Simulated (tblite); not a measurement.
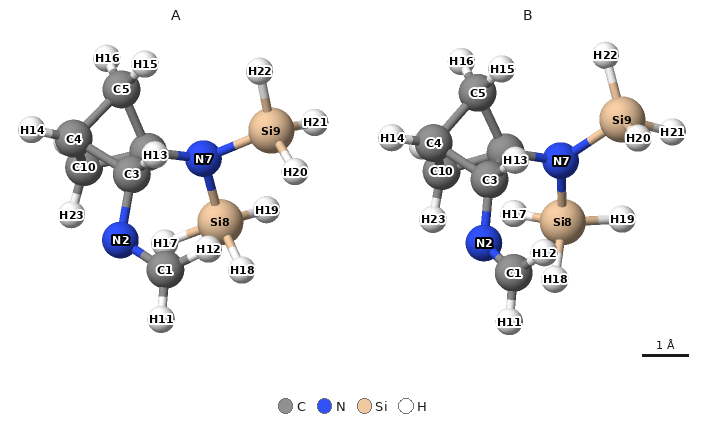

Two geometries of C₆H₁₄N₂Si₂, drawn at one scale. One is the start of a relaxation, the other its converged end. A ball-and-stick model, seen at a tilt.

Computed with tblite, GFN2-xTB geometry optimisation, gas phase. 

### Which geometry has the lower energy?

Structure B is the relaxed one. An H atom moves most after the best rigid fit: 0.98 Å. Largest moves by element: H 0.98 Å, Si 0.30 Å, N 0.29 Å, C 0.28 Å. Some distances before and after: Si–Si 2.732 → 3.115 Å, C–N 1.479 → 1.408 Å, C–C 1.593 → 1.534 Å, C–C 1.525 → 1.568 Å. Bond angles that change, for instance: Si–N–Si 106.0° → 126.7°, C–N–Si 122.7° → 115.5°, C–N–C 113.6° → 120.3°. Among other motions, torsion angles change about C–N by about 30°, N–Si by about 25°, N–Si by about 25°. Over 128 geometry steps the energy falls by 63.6 kJ/mol. Cost: 1.5 s on 1 thread of Arm Neoverse V1 (shared host).
